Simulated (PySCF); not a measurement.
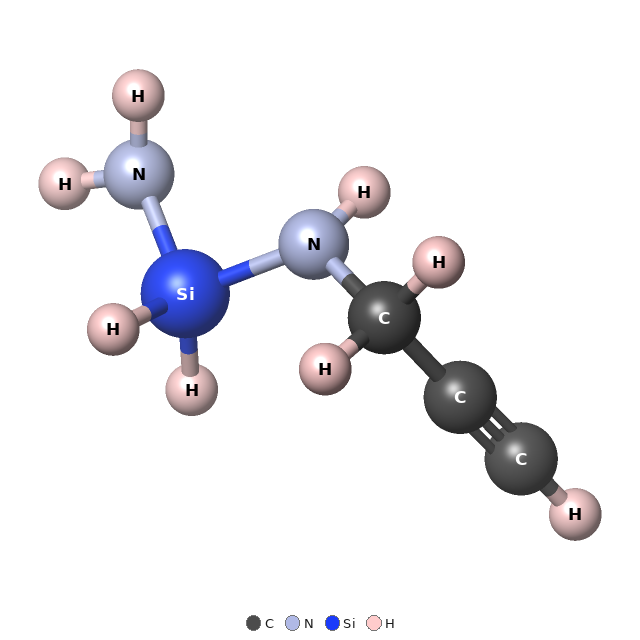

The computed structure is the end point of a GFN2-xTB optimisation. No frequency run is at hand to confirm it as a minimum. Properties computed with ωB97X-D/def2-SVPD, gas phase (PySCF 2.14.0). Excitations: vertical, linear response.

Computed properties:

The species is C₃H₈N₂Si (`C#CCN[SiH2]N`).
- dipole moment: 0.88 D
- HOMO energy (Kohn–Sham orbital): −8.93 eV
- LUMO energy (Kohn–Sham orbital): 2.09 eV
- HOMO–LUMO gap: 11.02 eV
- mean static polarisability: 75.2 bohr³
- lowest vertical singlet excitation: 6.53 eV
- its oscillator strength: 0.013
- brightest of the 8 lowest singlets: 6.78 eV
- its oscillator strength: 0.03

The geometry is semi-empirical. Around Si such bond lengths and angles can be off by a tenth of an ångström or more and by several degrees, and values that hang on the shape move with them.

Cost: the TDDFT wB97X-D/def2-SVPD run behind this (14 atoms in its input) needed 53 s (wall time) on one thread of Arm Neoverse N1, with a peak memory of 0.82 GiB. The host was shared with other jobs.
